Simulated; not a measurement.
# Layer-resolved density of states of Sc/Nb(100)

The density of states of Sc/Nb(100), projected onto the atoms of each layer (PBEsol, 5 × 5 k-points in the plane). Symbols along the top name the layers, the dashed line is the Fermi level. The brightest or darkest 1 % of values share one colour.

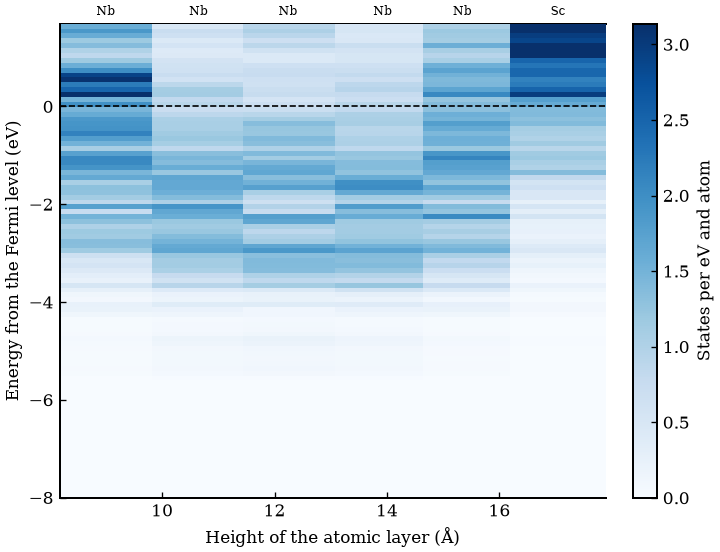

Within 1 eV of the Fermi level the Nb layer at 9.0 Å has the most states, 1.97 per eV and atom, and the Nb layers at 10.7, 12.2 and 13.9 Å the fewest, 0.88. There is one Sc atom to 43.6 Å² of surface. Sc sits on the upper face alone, at bridge sites; whether it would rather sit elsewhere isn't told here. The lower face is bare. Only some of the empty bands were computed, so the map stops below the last of them and may lack states near its top.

Cost of the run (relaxation of atoms and DOS, PBEsol, ScNb20, 21 atoms, k-mesh 5×5×1, cutoff 420 eV): 17 min of wall time on 4 threads of Intel Xeon Platinum 8259CL at 2.50GHz (Skylake/Cascade Lake), shared host.
